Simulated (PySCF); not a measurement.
# NMR shielding calculation of C₂H₈OSeSi₂

System: C₂H₈OSeSi₂, SMILES C=C[SiH2]O[SiH2][SeH].
Method: GIAO PBE0/pcSseg-1 NMR shielding, non-relativistic, gas phase (PySCF 2.14.0).

The geometry comes from this level: GFN2-xTB. Figures and captions count atoms from 1; the log counts them from 0 in places.

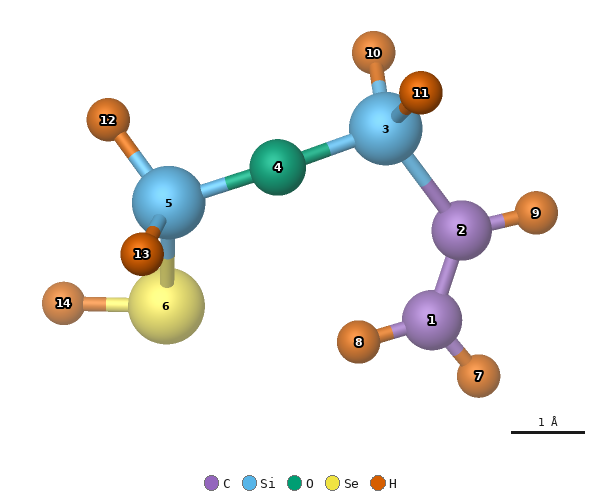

*The input geometry (ball-and-stick view, seen at a tilt; atoms are numbered from 1 in the order of the input).*

Bond lengths as drawn: C–C 1.32 Å, C–H 1.08 Å, C–Si 1.88 Å, H–Se 1.43 Å, H–Si 1.46 Å, O–Si 1.60 to 1.63 Å and Se–Si 2.28 Å.

**Summary**

| quantity | value |
| --- | --- |
| outcome | converged |
| total energy | −3135.859941 hartree |
| HOMO | −6.96 eV |
| LUMO | −0.41 eV |
| dipole moment | 0.41 D |
| isotropic shielding, C | 42.6 to 46.8 ppm |
| isotropic shielding, Si | 367.7 to 379.9 ppm |
| isotropic shielding, O | 313.1 ppm |
| isotropic shielding, Se | 2199.5 ppm |
| isotropic shielding, H | 25.1 to 31.6 ppm |
| hardware | 1 CPU thread, shared host |
| wall time | 36 s |
| peak memory | 0.88 GiB |

Spin–orbit coupling is left out, which matters for the heavy atoms.

**Input**
```
{"job": {"xc": "PBE0", "basis": "pcSseg-1", "kind": "nmr", "pop": true}, "charge": 0, "multiplicity": 1}
C     -1.861103     1.039951    -0.720712
C     -2.026008    -0.216711    -0.337423
Si    -0.757569    -1.267956     0.569685
O      0.570267    -0.383657     0.915679
Si     1.963042     0.370140     0.666581
Se     1.819878     1.509821    -1.306070
H     -2.621524     1.599481    -1.244167
H     -0.941456     1.573080    -0.525963
H     -2.971409    -0.699574    -0.557732
H     -0.318994    -2.393324    -0.257604
H     -1.217063    -1.668775     1.898196
H      3.031801    -0.612674     0.543640
H      2.100190     1.309424     1.770434
H      3.229271     1.745565    -1.436711
```

The first line tells a small driver script what to run in PySCF; the rest is the geometry in Å.

Launched with:
```bash
OMP_NUM_THREADS=1 python <driver script> task.json out
```

**The program's output**
```
coarse grid: 55472 points
cycle   1  E = -3135.7349284847  dE = -4.269e-01  |g| = 1.013e+00  |ddm| = 3.539e+00
cycle   2  E = -3135.5497308790  dE =  1.852e-01  |g| = 1.308e+00  |ddm| = 1.584e+00
cycle   3  E = -3135.8477798874  dE = -2.980e-01  |g| = 2.637e-01  |ddm| = 1.230e+00
cycle   4  E = -3135.8593145969  dE = -1.153e-02  |g| = 5.129e-02  |ddm| = 2.087e-01
cycle   5  E = -3135.8598366147  dE = -5.220e-04  |g| = 1.764e-02  |ddm| = 5.795e-02
cycle   6  E = -3135.8599116698  dE = -7.506e-05  |g| = 4.836e-03  |ddm| = 1.711e-02
cycle   7  E = -3135.8599161216  dE = -4.452e-06  |g| = 2.172e-03  |ddm| = 5.085e-03
final grid: 113528 points
cycle   8  E = -3135.8599372288  dE =  2.199e-06  |g| = 3.632e-03  |ddm| = 4.456e-03
cycle   9  E = -3135.8599302254  dE =  7.003e-06  |g| = 6.302e-03  |ddm| = 7.271e-03
cycle  10  E = -3135.8599406861  dE = -1.046e-05  |g| = 2.624e-04  |ddm| = 4.645e-03
cycle  11  E = -3135.8599407038  dE = -1.771e-08  |g| = 2.699e-05  |ddm| = 2.356e-04
cycle  12  E = -3135.8599407039  dE = -1.201e-10  |g| = 9.561e-06  |ddm| = 2.787e-05
```

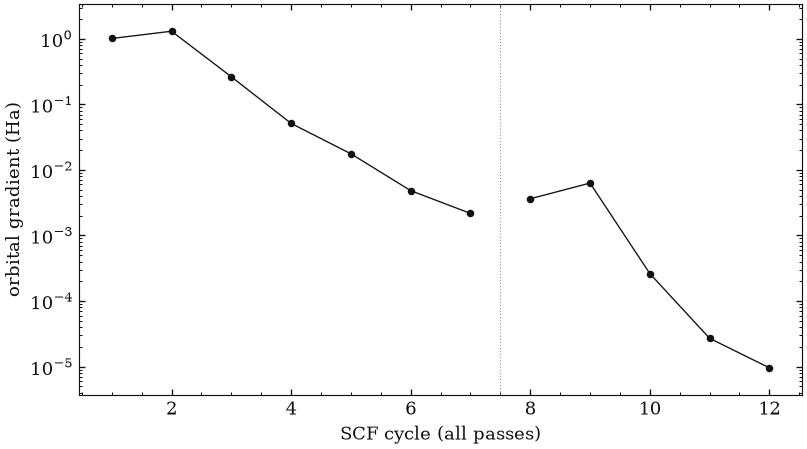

*Convergence of the self-consistent field: orbital gradient against the SCF cycle. The dotted line marks the change from a coarse to the final integration grid.*

The first 7 cycles use a coarse grid, the final grid takes over at cycle 8, and the field converges after 12 cycles in all.

```
converged SCF energy = -3135.8599407039

GIAO shielding tensors (ppm)
atom      isotropic    diamagn.    paramagn.     s11        s22        s33       span
  0 C       42.611     256.037    -213.426    -83.588     39.104    172.316    255.904
  1 C       46.813     263.371    -216.558    -65.237     38.387    167.289    232.526
  2 Si     379.859     880.715    -500.856    336.012    369.138    434.427     98.415
  3 O      313.055     399.242     -86.186    239.306    329.184    370.677    131.372
  4 Si     367.732     879.055    -511.323    330.142    359.478    413.576     83.434
  5 Se    2199.474    3003.572    -804.098   1931.421   2032.950   2634.051    702.630
  6 H       25.058      29.141      -4.083     22.888     24.808     27.480      4.592
  7 H       25.276      34.508      -9.232     21.088     26.815     27.926      6.839
  8 H       25.594      29.449      -3.856     24.471     25.490     26.820      2.349
  9 H       26.292      29.717      -3.425     22.812     24.841     31.225      8.413
 10 H       26.399      28.896      -2.496     22.464     24.766     31.968      9.505
 11 H       25.668      28.380      -2.713     21.125     24.396     31.482     10.357
 12 H       25.604      28.442      -2.838     21.003     24.513     31.296     10.293
 13 H       31.566      30.067       1.499     21.670     24.787     48.241     26.571
```

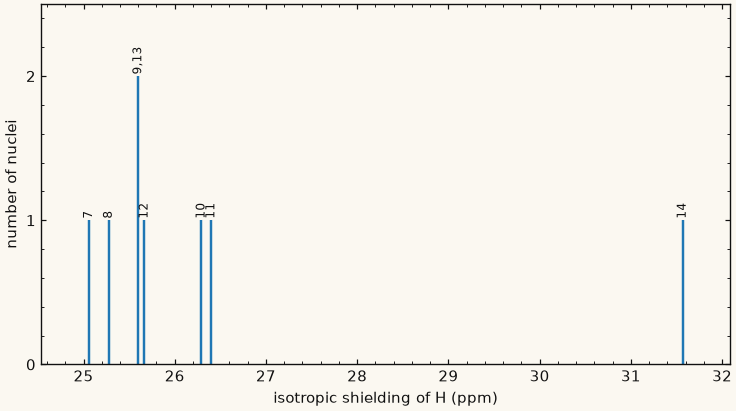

*Isotropic shieldings of the hydrogen nuclei in this fixed geometry, labelled by atom number; shielding grows to the right, so chemical shift grows to the left.*

The least shielded is H7 (25.1 ppm), the most shielded H14 (31.6 ppm).

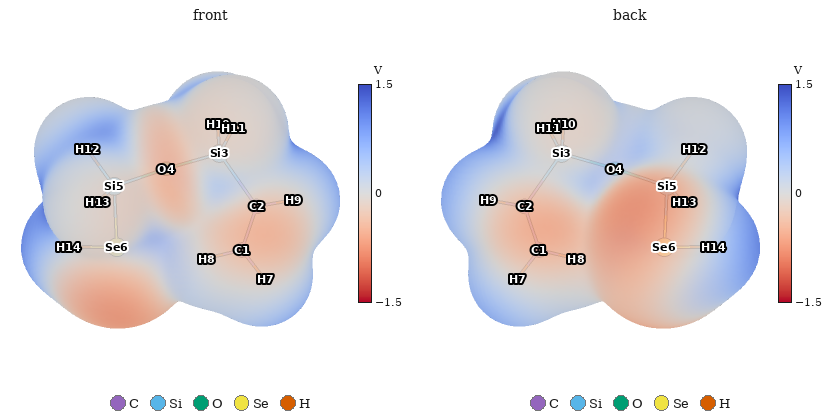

*The electrostatic potential painted on the density surface at 0.001 e/bohr³, seen at a tilt and from behind; the colour scale runs from red (negative) to blue (positive).*

Its dipole moment is 0.41 D.

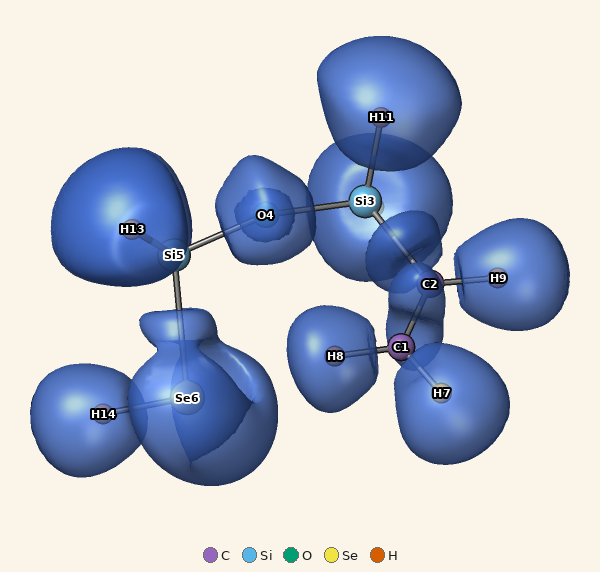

*Isosurface of the electron localisation function at 0.75 (blue), seen at a tilt. Only the valence region is drawn (cores and ρ < 0.01 e/Å³ removed).*

Profiles from the grid: C–C (1.32 Å): the ELF peaks at about 0.90 between the atoms (a multiple bond by its length, whose ELF region spreads away from the axis).

Hardware: one thread of Intel Xeon Platinum 8375C. The machine was shared with other jobs.
